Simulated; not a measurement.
**Geometry relaxation, with input and output: Gd (part 1 of 2)**

System: Gd (P6₃/mmc, 4 atoms in the cell).
Method: DFT, PBEsol, PAW with the program's default frozen-core files, scalar-relativistic, spin-polarised.

The structure was built on a prototype by a generator; it need not be a known phase. It belongs to a series of runs on one base structure; here: dhcp relaxed under pressure, PAW files. Figures and captions count atoms from 1; the log counts them from 0 in places.

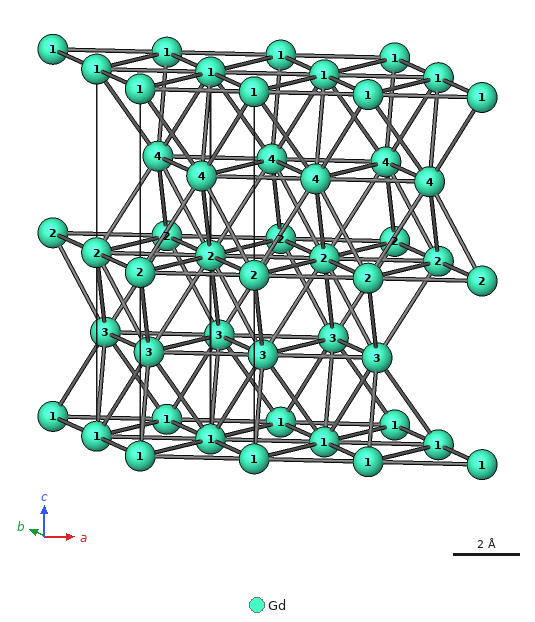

*The structure as given in the input (ball-and-stick view of the cell of the calculation, repeated 3 × 2 × 1, seen slightly off an axis; atoms are numbered from 1 in the order of the input). An atom can appear more than once, as a periodic image.*

Key numbers

- outcome: converged
- space group (tolerance 0.01 Å): P6₃/mmc (194)
- electrons treated: 72
- free energy: −36911.9238 eV
- Fermi energy: 13.123 eV
- net moment of the cell: 29.28 μB
- integrated absolute moment: 29.28 μB
- pressure: 0.03 GPa
- final volume: 123.42 Å³
- largest force (length of the vector) at the end: under 0.001 eV/Å
- final cell: a = 3.535 Å, b = 3.535 Å, c = 11.402 Å, α = 90.00°, β = 90.00°, γ = 120.00°
- hardware: 2 threads of Arm Neoverse V2, 112 GiB of memory available, shared host
- wall time: 65 s (CPU time 2.1 min)
- peak memory: 0.61 GiB

Notes

The electronic state found may not be the lowest one. Warnings of the run: another magnetic order may lie lower.

Input file
```yaml
crystal:
  lattice:
    - [3.5211399679, 0.0, 0.0]
    - [-1.7605699839, 3.0493966624, 0.0]
    - [0.0, 0.0, 11.4437048956]
  atoms:
    - { symbol: Gd, position: [0.0, 0.0, 0.0], spin: 7.0 }
    - { symbol: Gd, position: [0.0, 0.0, 0.5], spin: 7.0 }
    - { symbol: Gd, position: [0.3333333333, 0.6666666667, 0.25], spin: 7.0 }
    - { symbol: Gd, position: [0.6666666667, 0.3333333333, 0.75], spin: 7.0 }
magnetization:
  spin_polarized: true
kpoints:
  mp_grid: { grid: [10, 10, 3] }
scf:
  occupations: { method: fermi_dirac, width: 0.1 }
hamiltonian:
  xc: pbesol
  pseudopotentials: { kind: paw }
output:
  forces: true
  stress: true
  eigenvalues: true
relax:
  f_tol: 0.005
  max_steps: 40
  cell: { p_target: 0.027, stress_tol: 0.03 }
```

Command:
```bash
dft run input.yaml --threads 2 --pin off --max-ram 7168MiB --backend cpu --events-out ev --progress --plain --runs-dir out
```

Log
```
Engine: dft, aarch64-unknown-linux-gnu
Pseudopotentials: kind: paw
Pseudopotential: Gd, paw, valence charge 18, recommended cutoff 420 eV (normal), Gd.paw
Functional definition: PBEsol
  exchange = pbesol_x
  correlation = pbesol_c
Crystal: 4 atoms, lattice volume = 122.875 Å³
Basis set: ecut = 420 eV, 2373 PW (Γ), exchange–correlation on 48×48×160 points (8 copies of the dense FFT grid, shifted against one another)
Bands: 60, of which v1, the nominal top of the filled ones, is band 36 counted from 1 (35 counted from 0)
Symmetry: 24 space group operations
Space group: P63/mmc (ITA 194), of the structure as read, at distance tolerance 5.0e-5 Å
Magnetic group: BNS 194.263 (UNI 1493), of the structure as read, at distance tolerance 5.0e-5 Å
k-points: 28 of 300
Non-local potential: Gd, projectors of the file, l = 0: 3, l = 1: 2, l = 2: 2, l = 3: 3
PAW form: soft (Blöchl's): semilocal exchange-correlation on the pseudo side does not see the compensation charge
PAW frozen core: Gd, regenerated for the run's functional, and the local potential with it (the file was generated under x = pbe(κ = 0.804, μ = 0.2195149727645171), c = pbe(β = 0.06672455060314922))
PAW one-centre angular grid: Gd, 590 points (default); XC on 64 Gauss nodes
Initial density: superposition of atomic densities (chi_scale 0.1, normalization cell)
Starting moments: Σ|m| = 28 μB on 4 of 4 sites
Initial wavefunctions: pseudopotential atomic-orbital guess
Functional: x = pbesol(κ = 0.804, μ = 0.12345679012345678), c = pbesol(β = 0.046)
iter 1 solved again at ethr=1.21e-3 eV; its pass at ethr=3.10e-3 eV (dr2=8.68e-1 eV) is discarded
SCF iter   1: F=—  HF=-36911.106513 eV  |F-HF|=—  |Δ(HF+E_count)|=         —  Δρ=2.97e-2 (↑5.90e-3 ↓2.97e-2)  dr2=8.71e-1  dr2_m=3.17e-1  M=28.433 μB ∫|m|=28.433 μB  β_m=0.30  ethr=1.21e-3  ⟨swp⟩=1.0  Hψ=14890  notcnv=0
Mixer restart at iter 1: flushing history
preconditioner: auto → Kerker (q_TF=auto, 2.496 Å⁻¹)  [metal: Δε(μ)=0.012 eV  Ē_g=11.096 eV  σ=0.100 eV  W_gap=0.03  n_scr=38 (ndim 8)  ℏωp=26.8 eV  f_vac=0.000  D(μ)=11.38/eV (n_scr^D=134)]
spin=Collinear: Kerker preconditioning applied to the charge; magnetization (m = ρ↑ − ρ↓) channel mixes plain (no charge-response kernel on spin).
SCF iter   2: F=—  HF=-36911.352755 eV  |F-HF|=—  |Δ(HF+E_count)|=   2.46e-1  Δρ=2.47e-2 (↑5.87e-3 ↓2.47e-2)  dr2=5.86e-1  dr2_m=2.37e-1  M=28.532 μB ∫|m|=28.532 μB  β_m=0.40  ethr=1.21e-3  ⟨swp⟩=2.0  Hψ=3789  notcnv=0
SCF iter   3: F=—  HF=-36911.787686 eV  |F-HF|=—  |Δ(HF+E_count)|=   4.35e-1  Δρ=1.21e-2 (↑2.05e-3 ↓1.21e-2)  dr2=2.07e-1  dr2_m=4.03e-2  M=28.897 μB ∫|m|=28.897 μB  β_m=0.51  ethr=8.14e-4  ⟨swp⟩=3.3  Hψ=7278  notcnv=0
SCF iter   4: F=—  HF=-36911.909912 eV  |F-HF|=—  |Δ(HF+E_count)|=   1.22e-1  Δρ=2.74e-3 (↑1.17e-3 ↓2.74e-3)  dr2=8.19e-3  dr2_m=1.60e-3  M=29.153 μB ∫|m|=29.153 μB  β_m=0.76  ethr=2.87e-4  ⟨swp⟩=2.9  Hψ=7125  notcnv=0  defer=2
SCF iter   5: F=—  HF=-36911.921582 eV  |F-HF|=—  |Δ(HF+E_count)|=   1.17e-2  Δρ=9.13e-4 (↑4.90e-4 ↓9.13e-4)  dr2=1.73e-3  dr2_m=2.83e-4  M=29.202 μB ∫|m|=29.202 μB  β_m=0.88  ethr=1.14e-5  ⟨swp⟩=2.0  Hψ=6552  notcnv=0  defer=2
SCF iter   6: F=—  HF=-36911.922558 eV  |F-HF|=—  |Δ(HF+E_count)|=   9.77e-4  Δρ=1.40e-4 (↑1.40e-4 ↓1.19e-4)  dr2=3.81e-5  dr2_m=3.72e-6  M=29.240 μB ∫|m|=29.240 μB  β_m=0.94  ethr=2.40e-6  ⟨swp⟩=2.0  Hψ=5864  notcnv=0  defer=2
SCF iter   7: F=—  HF=-36911.922581 eV  |F-HF|=—  |Δ(HF+E_count)|=   2.32e-5  Δρ=6.46e-5 (↑6.46e-5 ↓5.88e-5)  dr2=1.78e-5  dr2_m=9.45e-7  M=29.248 μB ∫|m|=29.248 μB  β_m=0.81  ethr=5.29e-8  ⟨swp⟩=2.0  Hψ=6112  notcnv=0  defer=2
SCF iter   8: F=—  HF=-36911.922580 eV  |F-HF|=—  |Δ(HF+E_count)|=   1.43e-6  Δρ=3.82e-5 (↑3.82e-5 ↓2.92e-5)  dr2=2.55e-6  dr2_m=6.89e-7  M=29.250 μB ∫|m|=29.250 μB  β_m=0.90  ethr=2.47e-8  ⟨swp⟩=2.0  Hψ=5851  notcnv=0  defer=2
SCF iter   9: F=—  HF=-36911.922583 eV  |F-HF|=—  |Δ(HF+E_count)|=   3.20e-6  Δρ=1.24e-5 (↑1.01e-5 ↓1.24e-5)  dr2=9.64e-8  dr2_m=1.15e-7  M=29.255 μB ∫|m|=29.255 μB  β_m=0.95  ethr=3.54e-9  ⟨swp⟩=2.0  Hψ=5990  notcnv=0  defer=2
SCF iter  10: F=—  HF=-36911.922584 eV  |F-HF|=—  |Δ(HF+E_count)|=   5.82e-7  Δρ=4.26e-6 (↑4.09e-6 ↓4.26e-6)  dr2=4.31e-9  dr2_m=1.89e-8  M=29.257 μB ∫|m|=29.257 μB  β_m=0.98  ethr=1.34e-10  ⟨swp⟩=2.2  Hψ=6150  notcnv=0  defer=2
SCF iter  11: F=-36911.922584 eV  HF=-36911.922584 eV  |F-HF|=1.47e-8  |Δ(HF+E_count)|=   1.08e-7  Δρ=4.54e-6 (↑1.40e-6 ↓4.54e-6)  dr2=1.93e-8  dr2_m=7.12e-9  M=29.258 μB ∫|m|=29.258 μB  ethr=5.99e-12  ⟨swp⟩=2.9  Hψ=11911  notcnv=0
SCF 1 converged in 11 iterations: F = -36911.922584 eV  dr2 = 1.93e-8
  greatest PAW one-centre occupation: 0.999 electrons in one spin orbital (limit 2), on the Gd atom at site 1 (counted from 0), in its partial waves of l = 0
relax step   1: F+E_penalty+E_count = -36911.92258382 eV  Δ(F+E_penalty+E_count) = +0.000e0 eV  max|allowed force component| = 5.782e-18 eV/Å  Δτ_max = 0.0000 Å  P = +0.173 GPa  Ω = 122.875 Å³  (11 SCF iters, dr2 threshold 1.00e-7 eV, accepted)
Crystal: 4 atoms, lattice volume = 123.354 Å³
Initial density: handed on by an earlier stage of this run
Starting moments: Σ|m| = 28 μB on 4 of 4 sites; this step starts from the density that it was given
Initial wavefunctions: those handed on with the density
iter 1 solved again at ethr=3.17e-7 eV; its pass at ethr=3.10e-3 eV (dr2=2.28e-4 eV) is discarded
SCF iter   1: F=—  HF=-36911.922851 eV  |F-HF|=—  |Δ(HF+E_count)|=         —  Δρ=1.45e-3 (↑1.04e-3 ↓1.45e-3)  dr2=2.48e-4  dr2_m=1.73e-3  M=29.254 μB ∫|m|=29.254 μB  β_m=0.65  ethr=3.17e-7  ⟨swp⟩=3.2  Hψ=18146  notcnv=0
preconditioner: auto → Kerker (q_TF=auto, 2.494 Å⁻¹)  [metal: Δε(μ)=0.016 eV  Ē_g=11.440 eV  σ=0.100 eV  W_gap=0.04  n_scr=38 (ndim 8)  ℏωp=26.7 eV  f_vac=0.000  D(μ)=8.09/eV (n_scr^D=78)]
spin=Collinear: Kerker preconditioning applied to the charge; magnetization (m = ρ↑ − ρ↓) channel mixes plain (no charge-response kernel on spin).
SCF iter   2: F=—  HF=-36911.923478 eV  |F-HF|=—  |Δ(HF+E_count)|=   6.27e-4  Δρ=5.42e-4 (↑4.92e-4 ↓5.42e-4)  dr2=1.75e-5  dr2_m=2.98e-4  M=29.260 μB ∫|m|=29.260 μB  β_m=0.65  ethr=3.17e-7  ⟨swp⟩=2.0  Hψ=5461  notcnv=0
SCF iter   3: F=—  HF=-36911.923622 eV  |F-HF|=—  |Δ(HF+E_count)|=   1.44e-4  Δρ=1.41e-4 (↑8.34e-5 ↓1.41e-4)  dr2=3.48e-5  dr2_m=6.92e-6  M=29.266 μB ∫|m|=29.266 μB  β_m=0.56  ethr=2.43e-8  ⟨swp⟩=2.1  Hψ=6246  notcnv=0
SCF iter   4: F=—  HF=-36911.923605 eV  |F-HF|=—  |Δ(HF+E_count)|=   1.75e-5  Δρ=3.51e-5 (↑3.32e-5 ↓3.51e-5)  dr2=1.32e-6  dr2_m=1.04e-6  M=29.269 μB ∫|m|=29.269 μB  β_m=0.78  ethr=2.43e-8  ⟨swp⟩=2.0  Hψ=6159  notcnv=0
SCF iter   5: F=—  HF=-36911.923610 eV  |F-HF|=—  |Δ(HF+E_count)|=   5.36e-6  Δρ=2.05e-5 (↑1.42e-5 ↓2.05e-5)  dr2=2.67e-7  dr2_m=2.64e-7  M=29.274 μB ∫|m|=29.274 μB  β_m=0.89  ethr=1.83e-9  ⟨swp⟩=2.0  Hψ=5503  notcnv=0
SCF iter   6: F=—  HF=-36911.923612 eV  |F-HF|=—  |Δ(HF+E_count)|=   1.77e-6  Δρ=9.04e-6 (↑9.04e-6 ↓7.77e-6)  dr2=2.48e-7  dr2_m=4.06e-8  M=29.277 μB ∫|m|=29.277 μB  β_m=0.80  ethr=3.71e-10  ⟨swp⟩=2.4  Hψ=6284  notcnv=0
SCF iter   7: F=—  HF=-36911.923612 eV  |F-HF|=—  |Δ(HF+E_count)|=   4.40e-8  Δρ=3.59e-6 (↑3.59e-6 ↓3.49e-6)  dr2=4.74e-8  dr2_m=4.79e-9  M=29.278 μB ∫|m|=29.278 μB  β_m=0.76  ethr=3.44e-10  ⟨swp⟩=2.0  Hψ=6158  notcnv=0
SCF iter   8: F=-36911.923612 eV  HF=-36911.923612 eV  |F-HF|=3.77e-8  |Δ(HF+E_count)|=  2.18e-11  Δρ=4.19e-6 (↑1.41e-6 ↓4.19e-6)  dr2=3.47e-8  dr2_m=5.20e-9  M=29.279 μB ∫|m|=29.279 μB  ethr=6.58e-11  ⟨swp⟩=2.6  Hψ=11032  notcnv=0
SCF 2 converged in 8 iterations: F = -36911.923612 eV  dr2 = 3.47e-8
relax step   2: F+E_penalty+E_count = -36911.92361164 eV  Δ(F+E_penalty+E_count) = -1.028e-3 eV  max|allowed force component| = 2.891e-18 eV/Å  Δτ_max = 0.0000 Å  P = +0.046 GPa  Ω = 123.354 Å³  energy of the carried Pulay correction = -1.102e-4 eV  (8 SCF iters, dr2 threshold 2.15e-7 eV, accepted)
Crystal: 4 atoms, lattice volume = 123.419 Å³
Basis set: ecut = 420 eV, 2385 PW (Γ), exchange–correlation on 48×48×160 points (8 copies of the dense FFT grid, shifted against one another)
iter 1 solved again at ethr=9.52e-9 eV; its pass at ethr=3.10e-3 eV (dr2=6.86e-6 eV) is discarded
SCF iter   1: F=—  HF=-36911.923604 eV  |F-HF|=—  |Δ(HF+E_count)|=         —  Δρ=3.85e-4 (↑2.97e-4 ↓3.85e-4)  dr2=9.00e-6  dr2_m=1.31e-4  M=29.279 μB ∫|m|=29.279 μB  β_m=0.65  ethr=9.52e-9  ⟨swp⟩=3.3  Hψ=18152  notcnv=0
preconditioner: auto → Kerker (q_TF=auto, 2.494 Å⁻¹)  [metal: Δε(μ)=0.012 eV  Ē_g=11.439 eV  σ=0.100 eV  W_gap=0.03  n_scr=38 (ndim 8)  ℏωp=26.7 eV  f_vac=0.000  D(μ)=8.10/eV (n_scr^D=78)]
spin=Collinear: Kerker preconditioning applied to the charge; magnetization (m = ρ↑ − ρ↓) channel mixes plain (no charge-response kernel on spin).
SCF iter   2: F=—  HF=-36911.923653 eV  |F-HF|=—  |Δ(HF+E_count)|=   4.91e-5  Δρ=1.49e-4 (↑1.25e-4 ↓1.49e-4)  dr2=1.64e-6  dr2_m=2.11e-5  M=29.280 μB ∫|m|=29.280 μB  β_m=0.65  ethr=9.52e-9  ⟨swp⟩=2.0  Hψ=5407  notcnv=0
SCF iter   3: F=—  HF=-36911.923664 eV  |F-HF|=—  |Δ(HF+E_count)|=   1.09e-5  Δρ=1.85e-5 (↑1.49e-5 ↓1.85e-5)  dr2=9.44e-7  dr2_m=1.01e-7  M=29.281 μB ∫|m|=29.281 μB  β_m=0.55  ethr=2.27e-9  ⟨swp⟩=2.0  Hψ=6191  notcnv=0
SCF iter   4: F=—  HF=-36911.923663 eV  |F-HF|=—  |Δ(HF+E_count)|=   5.08e-7  Δρ=8.28e-6 (↑5.84e-6 ↓8.28e-6)  dr2=1.10e-7  dr2_m=3.90e-8  M=29.281 μB ∫|m|=29.281 μB  β_m=0.77  ethr=1.31e-9  ⟨swp⟩=2.1  Hψ=5975  notcnv=0
SCF iter   5: F=—  HF=-36911.923664 eV  |F-HF|=—  |Δ(HF+E_count)|=   1.79e-7  Δρ=3.79e-6 (↑2.66e-6 ↓3.79e-6)  dr2=1.52e-8  dr2_m=8.75e-9  M=29.282 μB ∫|m|=29.282 μB  β_m=0.89  ethr=1.52e-10  ⟨swp⟩=2.1  Hψ=5790  notcnv=0
SCF iter   6: F=—  HF=-36911.923664 eV  |F-HF|=—  |Δ(HF+E_count)|=   4.36e-8  Δρ=2.05e-6 (↑2.01e-6 ↓2.05e-6)  dr2=1.10e-8  dr2_m=2.82e-9  M=29.282 μB ∫|m|=29.282 μB  β_m=0.85  ethr=2.11e-11  ⟨swp⟩=2.0  Hψ=6162  notcnv=0
SCF iter   7: F=—  HF=-36911.923664 eV  |F-HF|=—  |Δ(HF+E_count)|=   7.49e-9  Δρ=8.39e-7 (↑4.93e-7 ↓8.39e-7)  dr2=1.08e-9  dr2_m=3.22e-10  M=29.283 μB ∫|m|=29.283 μB  β_m=0.92  ethr=1.53e-11  ⟨swp⟩=2.0  Hψ=6027  notcnv=0
SCF iter   8: F=-36911.923664 eV  HF=-36911.923664 eV  |F-HF|=7.28e-11  |Δ(HF+E_count)|=   1.00e-9  Δρ=3.35e-7 (↑1.94e-7 ↓3.35e-7)  dr2=1.57e-10  dr2_m=5.90e-11  M=29.283 μB ∫|m|=29.283 μB  ethr=1.50e-12  ⟨swp⟩=2.4  Hψ=11042  notcnv=0
SCF 3 converged in 8 iterations: F = -36911.923664 eV  dr2 = 1.57e-10
relax step   3: F+E_penalty+E_count = -36911.92366365 eV  Δ(F+E_penalty+E_count) = -5.201e-5 eV  max|allowed force component| = 8.674e-18 eV/Å  Δτ_max = 0.0000 Å  P = +0.030 GPa  Ω = 123.419 Å³  energy of the carried Pulay correction = -1.255e-4 eV  (8 SCF iters, dr2 threshold 7.51e-9 eV, accepted)
Initial wavefunctions: pseudopotential atomic-orbital guess (no wavefunctions were taken with the density)
iter 1 solved again at ethr=1.60e-9 eV; its pass at ethr=3.10e-3 eV (dr2=1.16e-6 eV) is discarded
```
